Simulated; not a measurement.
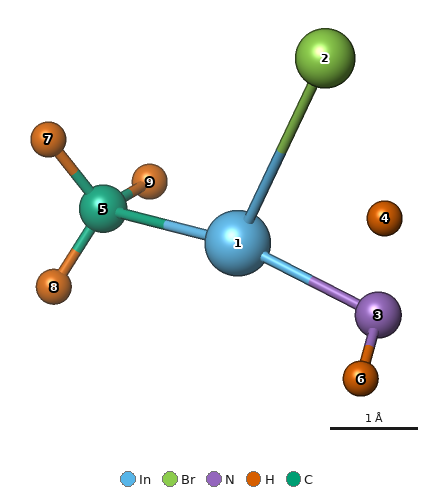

*The input geometry (ball-and-stick view, seen at a tilt; atoms are numbered from 1 in the order of the input). Sticks mark near contacts.*

Bond lengths as drawn: Br–In 3.06 Å, C–H 1.09 Å, C–In 2.29 Å, H–N 1.02 Å and In–N 2.06 Å.

Run report: CH₅BrInN, geometry relaxation

CH₅BrInN, computed with RKS B3LYP-D4/def2-SVP.

The input holds or restrains some coordinates. It belongs to a series of runs on one base structure; here: pulled along the bonds that form and break, towards end A. Figures and captions count atoms from 1; the log counts them from 0 in places.

**Input**
```yaml
crystal:
  periodic: [false, false, false]
  atoms:
    - { symbol: In, position_ang: [-0.1539, -0.2016, 0.0787] }
    - { symbol: Br, position_ang: [2.4201, -1.2021, 1.3932] }
    - { symbol: "N", position_ang: [-0.475, -2.1988, 0.487] }
    - { symbol: H, position_ang: [0.731, -2.2121, 1.0526] }
    - { symbol: C, position_ang: [-0.3374, 1.8326, -0.9487] }
    - { symbol: H, position_ang: [-1.1286, -2.4027, 1.2416] }
    - { symbol: H, position_ang: [0.3597, 2.5006, -0.4503] }
    - { symbol: H, position_ang: [-1.3598, 2.1927, -0.8638] }
    - { symbol: H, position_ang: [-0.0561, 1.6915, -1.9903] }
basis:
  gaussian: { orbitals: def2-SVP }
hamiltonian:
  xc: b3lyp
  dispersion: d4
relax:
  f_tol: 0.15
  max_steps: 25
  restrain:
    - { distance: [3, 1], at: 2.81, k: 30.0 }
    - { distance: [0, 1], at: 2.62, k: 30.0 }
    - { distance: [3, 2], at: 1.02, k: 30.0 }
```

Machine: 2 threads of Intel Xeon (Sapphire Rapids), 64 GiB of memory available, shared host.

Launch command:
```bash
dft run input.yaml --threads 2 --pin off --max-ram 3072MiB --backend cpu --events-out ev --progress --plain --runs-dir out
```

**Output**
```
The last accepted step is kept in [file] (removed where the run ends without a failure and the disk answers)
Engine: dft, x86_64-unknown-linux-gnu
Functional definition: B3LYP
  parameter a0 = 0.2
  parameter ax = 0.72
  parameter ac = 0.81
  exchange = (1 - a0 - ax)*slater_x + ax*b88_x + a0*exact_x
  correlation = (1 - ac)*vwn_rpa_c + ac*lyp_c
1294 factors; integrals over basis functions are off by at most 3.9e-4 eV
mean field evaluation 1: about -77806.6265 eV, gradient 7.5e1 eV
mean field evaluation 2: about -77745.0692 eV, gradient 1.4e2 eV
mean field evaluation 4: about -77819.8220 eV, gradient 1.2e1 eV
mean field evaluation 8: about -77820.2774 eV, gradient 3.8e-1 eV
mean field evaluation 16: about -77820.2778 eV, gradient 8.6e-5 eV
mean field -77820.27781332 eV, -2859.8424611608 hartree, gradient 8.6e-5 eV, S^2 0.000000; 0 other end points of the search recorded, 0 dependent functions left out
the calculation of the forces begins
reference -77820.27809423 eV, -2859.8424714840 hartree; 37, 37 occupied and 74, 74 virtual orbitals, 1294 factors
relax step   1: F+E_penalty+E_count = -77820.56419943 eV  Δ(F+E_penalty+E_count) = +0.000e0 eV  max|allowed force component| = 3.552e0 eV/Å  E_restraint = 14.25280805 eV  max|allowed force component, restraints' pulls added| = 3.253e1 eV/Å  Δτ_max = 0.0000 Å  (27 SCF iters, accepted)
  distance H 3 - Br 1 = 1.9973 Å
  distance In 0 - Br 1 = 3.0585 Å
  distance H 3 - N 2 = 1.3321 Å
these checks for a lower state are left out or cut short: starts, cluster_reference, orbital_swaps, neighbouring_geometries, increment
1294 factors; integrals over basis functions are off by at most 4.0e-4 eV
mean field -77821.21484862 eV, -2859.8768965726 hartree, gradient 1.0e-5 eV, S^2 0.000000; 0 other end points of the search recorded, 0 dependent functions left out
[... from here on the field's lines of each further geometry are left out, up to the last ...]
relax step   2: F+E_penalty+E_count = -77821.49024940 eV  Δ(F+E_penalty+E_count) = -9.260e-1 eV  max|allowed force component| = 2.603e0 eV/Å  E_restraint = 5.69719239 eV  max|allowed force component, restraints' pulls added| = 1.842e1 eV/Å  Δτ_max = 0.1975 Å  (31 SCF iters, accepted)
relax step   3: F+E_penalty+E_count = -77821.95206627 eV  Δ(F+E_penalty+E_count) = -4.618e-1 eV  max|allowed force component| = 1.789e0 eV/Å  E_restraint = 1.01720538 eV  max|allowed force component, restraints' pulls added| = 5.478e0 eV/Å  Δτ_max = 0.1983 Å  (30 SCF iters, accepted)
relax step   4: F+E_penalty+E_count = -77822.32424199 eV  Δ(F+E_penalty+E_count) = -3.722e-1 eV  max|allowed force component| = 4.487e-1 eV/Å  E_restraint = 0.00326708 eV  max|allowed force component, restraints' pulls added| = 6.874e-1 eV/Å  Δτ_max = 0.1945 Å  (29 SCF iters, accepted)
relax step   5: F+E_penalty+E_count = -77822.48908992 eV  Δ(F+E_penalty+E_count) = -1.648e-1 eV  max|allowed force component| = 5.856e-1 eV/Å  E_restraint = 0.00659840 eV  max|allowed force component, restraints' pulls added| = 7.160e-1 eV/Å  Δτ_max = 0.1948 Å  (29 SCF iters, accepted)
relax step   6: F+E_penalty+E_count = -77822.49455177 eV  Δ(F+E_penalty+E_count) = -5.462e-3 eV  max|allowed force component| = 1.259e0 eV/Å  E_restraint = 0.03091927 eV  max|allowed force component, restraints' pulls added| = 1.851e0 eV/Å  Δτ_max = 0.1936 Å  (27 SCF iters, rejected (line search))
relax step   7: F+E_penalty+E_count = -77822.52509665 eV  Δ(F+E_penalty+E_count) = -3.601e-2 eV  max|allowed force component| = 4.529e-1 eV/Å  E_restraint = 0.00731766 eV  max|allowed force component, restraints' pulls added| = 2.725e-1 eV/Å  Δτ_max = 0.0968 Å  (30 SCF iters, accepted)
relax step   8: F+E_penalty+E_count = -77822.53264810 eV  Δ(F+E_penalty+E_count) = -7.551e-3 eV  max|allowed force component| = 5.347e-1 eV/Å  E_restraint = 0.00764483 eV  max|allowed force component, restraints' pulls added| = 3.098e-1 eV/Å  Δτ_max = 0.1000 Å  (28 SCF iters, accepted)
relax step   9: F+E_penalty+E_count = -77822.52812605 eV  Δ(F+E_penalty+E_count) = +4.522e-3 eV  max|allowed force component| = 3.919e-1 eV/Å  E_restraint = 0.00772987 eV  max|allowed force component, restraints' pulls added| = 1.889e-1 eV/Å  Δτ_max = 0.0829 Å  (29 SCF iters, rejected (line search))
the calculation of the forces begins
reference -77822.25104175 eV, -2859.9149759681 hartree; 37, 37 occupied and 74, 74 virtual orbitals, 1294 factors
relax step  10: F+E_penalty+E_count = -77822.53540831 eV  Δ(F+E_penalty+E_count) = -2.760e-3 eV  max|allowed force component| = 4.638e-1 eV/Å  E_restraint = 0.00751814 eV  max|allowed force component, restraints' pulls added| = 5.035e-2 eV/Å  Δτ_max = 0.0226 Å  (26 SCF iters, accepted)
  distance H 3 - Br 1 = 2.8240 Å
  distance In 0 - Br 1 = 2.6027 Å
  distance H 3 - N 2 = 1.0219 Å
```

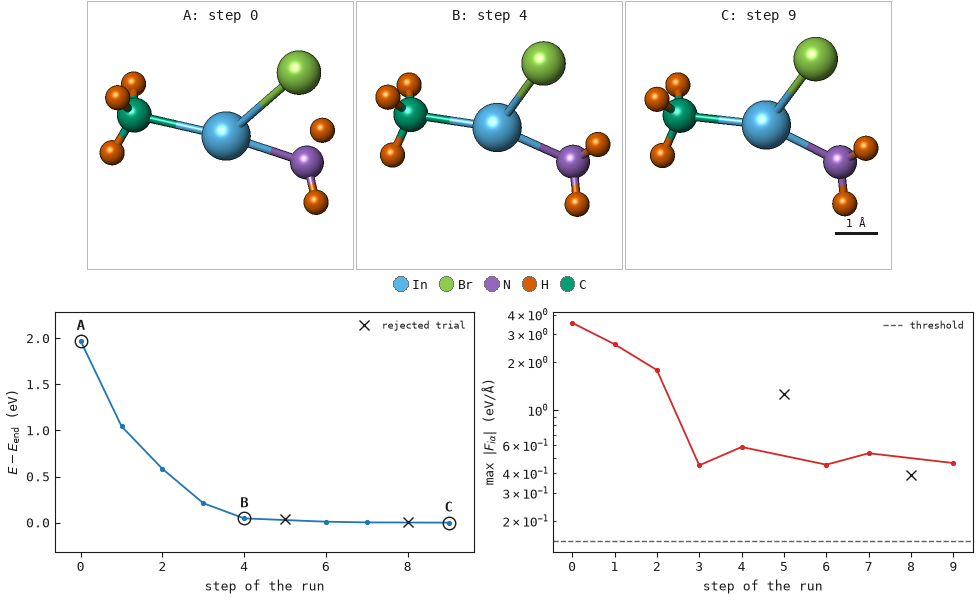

*Frames of the restrained relaxation (ball-and-stick view, seen at a tilt) above the curves, on which the letters mark them (the first geometry is step 0 here and step 1 in the log).*

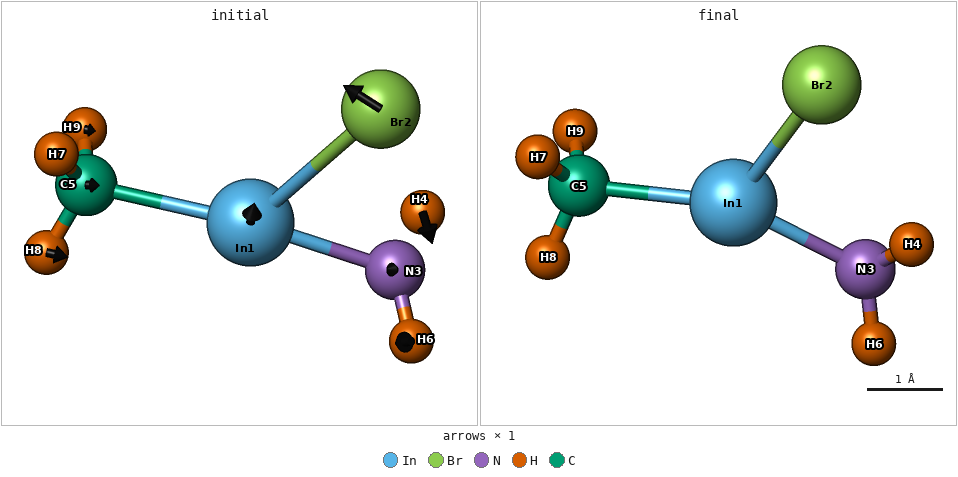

*Before (left) and after (right) the restrained relaxation, at one scale (ball-and-stick view, seen at a tilt). The black arrows give the displacements, at true length.*

Over 9 geometry steps the energy falls by 1.971 eV. The largest force component goes from 3.6 to 0.46 eV/Å. The line search rejected the trial steps at points 5, 8 (counted from 0) and went back. Br2 moves most after the best rigid fit: 0.61 Å. By element the largest moves are Br 0.61 Å, H 0.47 Å, In 0.36 Å, C 0.20 Å, N 0.18 Å. Distances before and after: In1–Br2 3.058 → 2.603 Å, N3–H4 1.332 → 1.022 Å, In1–C5 2.286 → 2.149 Å, In1–N3 2.064 → 2.027 Å. New bonds form: N3–H4 (1.33 → 1.02 Å). Among the angles that change: Br2–In1–N3 74.3° → 90.9°, N3–In1–C5 159.6° → 145.6°, In1–N3–H6 116.1° → 124.3°. (Atoms are counted from 1 in the order of the input.)

```
1294 factors; integrals over basis functions are off by at most 4.0e-4 eV
mean field -77822.25076567 eV, -2859.9149658223 hartree, gradient 8.3e-5 eV, S^2 0.000000; 1 other end points of the search recorded, 0 dependent functions left out
the calculation of the forces begins
reference -77822.25104175 eV, -2859.9149759681 hartree; 37, 37 occupied and 74, 74 virtual orbitals, 1294 factors
Total energy: -77822.53568439 eV, -2859.9254363920 hartree
Atom 0 at     0.192938    -0.166231     0.159269 Å, force     0.463794    -0.139060     0.181862 eV/Å
Atom 1 at     2.565008    -0.704162     1.085421 Å, force    -0.122505     0.365897    -0.190585 eV/Å
Atom 2 at    -0.425497    -2.054961     0.559713 Å, force    -0.043225     0.070538    -0.076432 eV/Å
Atom 3 at     0.320303    -2.416252     1.157658 Å, force    -0.301246    -0.293209     0.067249 eV/Å
Atom 4 at    -0.275428     1.678565    -0.839104 Å, force     0.006795     0.013221    -0.004579 eV/Å
Atom 5 at    -1.349172    -2.293317     0.912956 Å, force     0.004775    -0.014390     0.020102 eV/Å
Atom 6 at     0.334712     2.476672    -0.395833 Å, force    -0.006156    -0.003001    -0.001223 eV/Å
Atom 7 at    -1.343506     1.913007    -0.737613 Å, force    -0.002207    -0.003241     0.002434 eV/Å
Atom 8 at    -0.019358     1.566777    -1.902467 Å, force    -0.000025     0.003246     0.001172 eV/Å
Dipole moment:    -0.811246     0.367865    -0.173971 e Å
```

**Trajectory as extended XYZ (Å, eV, eV/Å), 10 frames, from step=1 to step=10**
```
9
Properties=species:S:1:pos:R:3:forces:R:3 step=1 energy=-77820.56420
In   -0.1539   -0.2016    0.0787    0.4719   0.2282   0.0939
Br    2.4201   -1.2021    1.3932   -0.4087   0.6633  -0.4207
N    -0.4750   -2.1988    0.4870    3.5516   0.3834   1.0489
H     0.7310   -2.2121    1.0526   -3.4319  -0.3236  -1.4810
C    -0.3374    1.8326   -0.9487    0.2441  -1.1446   0.5641
H    -1.1286   -2.4027    1.2416   -0.3908   0.0733   0.2378
H     0.3597    2.5006   -0.4503    0.2448   0.2037   0.2030
H    -1.3598    2.1927   -0.8638   -0.3673   0.0116   0.0854
H    -0.0561    1.6915   -1.9903    0.0863  -0.0954  -0.3315
9
Properties=species:S:1:pos:R:3:forces:R:3 step=2 energy=-77821.49025
In   -0.0586   -0.2285    0.1239    0.8703   1.0232  -0.1280
Br    2.4667   -1.0742    1.3706   -0.6733   0.8056  -0.5622
N    -0.4469   -2.2005    0.5000    2.2938  -0.3128   1.3589
H     0.5590   -2.2996    1.0107   -2.6026  -0.3345  -1.1939
C    -0.3348    1.8210   -0.9427    0.2335  -1.0642   0.5910
H    -1.1300   -2.4007    1.2404   -0.1624   0.0942  -0.1777
H     0.3611    2.5012   -0.4490    0.1562   0.0958   0.1353
H    -1.3609    2.1911   -0.8626   -0.1821  -0.1528   0.1262
H    -0.0556    1.6903   -1.9914    0.0667  -0.1546  -0.1496
9
Properties=species:S:1:pos:R:3:forces:R:3 step=3 energy=-77821.95207
In    0.0740   -0.2264    0.1676    0.4776   0.5929  -0.1282
Br    2.4854   -0.9101    1.3258   -0.6396   0.6717  -0.5255
N    -0.4439   -2.2143    0.5171   -1.4406   0.7807  -0.9212
H     0.4019   -2.4158    0.9771    1.7894  -0.8587   0.8289
C    -0.3283    1.8001   -0.9298    0.3191  -0.7945   0.4870
H    -1.1401   -2.3995    1.2344   -0.6181   0.1193  -0.0290
H     0.3638    2.5001   -0.4467    0.0538   0.0237   0.0365
H    -1.3589    2.1818   -0.8572    0.0148  -0.3486   0.1892
H    -0.0537    1.6842   -1.9884    0.0436  -0.1865   0.0623
9
Properties=species:S:1:pos:R:3:forces:R:3 step=4 energy=-77822.32424
In    0.1403   -0.1934    0.1798    0.0484  -0.0485   0.0004
Br    2.4777   -0.7293    1.2546   -0.2046   0.4487  -0.3052
N    -0.4738   -2.1780    0.5140    0.1966   0.3299   0.0960
H     0.3683   -2.5491    0.9718   -0.0298  -0.0170  -0.1577
C    -0.2974    1.7537   -0.8966    0.1196  -0.3749   0.2596
H    -1.2064   -2.3634    1.2034   -0.3361   0.2458  -0.2159
H     0.3741    2.4965   -0.4425    0.0201  -0.0536   0.0167
H    -1.3397    2.1139   -0.8200    0.1369  -0.3481   0.1707
H    -0.0431    1.6493   -1.9646    0.0489  -0.1823   0.1354
9
Properties=species:S:1:pos:R:3:forces:R:3 step=5 energy=-77822.48909
In    0.1222   -0.1768    0.1589    0.5856  -0.3027   0.2424
Br    2.4868   -0.6287    1.1630   -0.1189   0.3224  -0.1820
N    -0.4632   -2.1273    0.4737   -0.1496   0.0320   0.5302
H     0.3454   -2.4626    1.0197   -0.2884  -0.1210  -0.1822
C    -0.2515    1.6875   -0.8423   -0.3695   0.1194  -0.0231
H    -1.2806   -2.2710    1.0862    0.1262   0.0814  -0.3958
H     0.3872    2.4819   -0.4250   -0.0534  -0.1580   0.0101
H    -1.3213    1.9466   -0.7219    0.2863   0.0199  -0.0800
H    -0.0250    1.5506   -1.9122   -0.0182   0.0067   0.0804
9
Properties=species:S:1:pos:R:3:forces:R:3 step=6 energy=-77822.49455 accepted=F
In    0.1726   -0.1848    0.1551    0.4428  -0.1786   0.0815
Br    2.5454   -0.6383    1.1209   -0.1484   0.3443  -0.1567
N    -0.4024   -2.1275    0.4720   -0.4561  -0.1864   1.2592
H     0.3104   -2.3891    1.1952   -0.7650  -0.1386  -0.6617
C    -0.2755    1.6710   -0.8345   -0.1075   0.1370   0.0080
H    -1.3450   -2.2759    0.9091    0.9061   0.1174  -0.5263
H     0.4049    2.4320   -0.4232   -0.0716  -0.0273  -0.0703
H    -1.3269    1.9733   -0.6836    0.1879  -0.0861   0.0071
H    -0.0836    1.5393   -1.9110    0.0116   0.0184   0.0592
9
Properties=species:S:1:pos:R:3:forces:R:3 step=7 energy=-77822.52510
In    0.1636   -0.1853    0.1404    0.4529  -0.1246   0.2177
Br    2.5270   -0.6503    1.1284   -0.1125   0.3280  -0.1992
N    -0.4393   -2.1007    0.5113   -0.3079   0.0703   0.1565
H     0.3376   -2.4333    1.0904   -0.2806  -0.2776   0.0515
C    -0.2698    1.6794   -0.8413   -0.0446  -0.0519   0.0130
H    -1.3277   -2.2639    1.0019    0.2725   0.0163  -0.2106
H     0.3664    2.4562   -0.3983    0.0026   0.0057   0.0030
H    -1.3318    1.9376   -0.7263    0.0280   0.0047  -0.0180
H    -0.0260    1.5604   -1.9065   -0.0105   0.0291  -0.0139
9
Properties=species:S:1:pos:R:3:forces:R:3 step=8 energy=-77822.53265
In    0.1725   -0.1634    0.1685    0.5347  -0.1061   0.1372
Br    2.5545   -0.6925    1.0740   -0.1062   0.3754  -0.1677
N    -0.4156   -2.0616    0.5491   -0.3537  -0.1140   0.1125
H     0.3169   -2.4130    1.1693   -0.2193  -0.2620   0.0217
C    -0.2756    1.6780   -0.8370   -0.0232   0.0423  -0.0158
H    -1.3412   -2.3035    0.9111    0.1617   0.0515  -0.0997
H     0.3482    2.4653   -0.3943   -0.0113   0.0204  -0.0062
H    -1.3399    1.9315   -0.7410    0.0056  -0.0023   0.0159
H    -0.0198    1.5594   -1.8997    0.0117  -0.0052   0.0022
9
Properties=species:S:1:pos:R:3:forces:R:3 step=9 energy=-77822.52813 accepted=F
In    0.2056   -0.1930    0.0985    0.3575  -0.0867   0.3919
Br    2.5581   -0.6865    1.0957   -0.1258   0.3271  -0.2438
N    -0.4393   -2.0561    0.5692    0.0988   0.0348  -0.1089
H     0.3222   -2.4108    1.1518   -0.3308  -0.2956   0.0744
C    -0.2729    1.6795   -0.8395    0.0404  -0.0317  -0.0969
H    -1.3533   -2.3005    0.9413   -0.0160   0.0413  -0.0101
H     0.3354    2.4696   -0.3800    0.0115  -0.0286   0.0165
H    -1.3412    1.9095   -0.7330   -0.0129  -0.0250   0.0022
H    -0.0147    1.5884   -1.9040   -0.0227   0.0644  -0.0255
9
Properties=species:S:1:pos:R:3:forces:R:3 step=10 energy=-77822.53541
In    0.1929   -0.1662    0.1593    0.4638  -0.1391   0.1819
Br    2.5650   -0.7042    1.0854   -0.1225   0.3659  -0.1906
N    -0.4255   -2.0550    0.5597   -0.0432   0.0705  -0.0764
H     0.3203   -2.4163    1.1577   -0.3012  -0.2932   0.0672
C    -0.2754    1.6786   -0.8391    0.0068   0.0132  -0.0046
H    -1.3492   -2.2933    0.9130    0.0048  -0.0144   0.0201
H     0.3347    2.4767   -0.3958   -0.0062  -0.0030  -0.0012
H    -1.3435    1.9130   -0.7376   -0.0022  -0.0032   0.0024
H    -0.0194    1.5668   -1.9025    0.0000   0.0032   0.0012
```

**Results in brief**

| quantity | value |
| --- | --- |
| outcome | converged under the restraints of the input |
| total energy | −77822.5357 eV |
| mean-field energy | −77822.2510 eV |
| largest force (length of the vector) at the end, held atoms and coordinates included | 0.517 eV/Å |
| wall time | 33 s (CPU time 60 s) |
| peak memory | 0.3 GiB |
